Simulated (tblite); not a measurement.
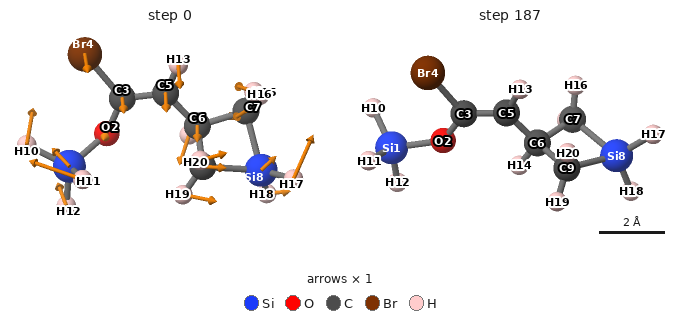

The structure of C5H11BrOSi2 before (left) and after (right) a relaxation, at one scale. The orange arrows give the displacements, at their true length.

A ball-and-stick model, seen face on.

Computed with tblite, GFN2-xTB geometry optimisation, gas phase. 

Summarise the run.

Answer. H11 moves most after the best rigid fit: 1.90 Å. By element the largest moves are H 1.90 Å, Br 1.07 Å, Si 0.97 Å, C 0.86 Å, O 0.50 Å. Some distances before and after: Si1–Br4 3.542 → 3.311 Å, O2–C3 1.398 → 1.320 Å, C3–Br4 1.869 → 1.931 Å, Si1–O2 1.670 → 1.638 Å. Among the angles between lasting bonds that change: Si1–O2–C3 119.7° → 132.8°, O2–Si1–H12 108.3° → 96.8°, H11–Si1–H12 108.3° → 114.6°. Among other motions, torsion angles change about O2–C3 by about 55°, C5–C6 by about 50°. After 187 geometry steps the energy has fallen by 0.637 eV.

Timing: the GFN2-xTB geometry optimisation behind this (20 atoms in its input) took 3.7 s of wall time on one thread of Arm Neoverse N1, with a peak memory of 0.18 GiB. The host was shared, so the time is rough.
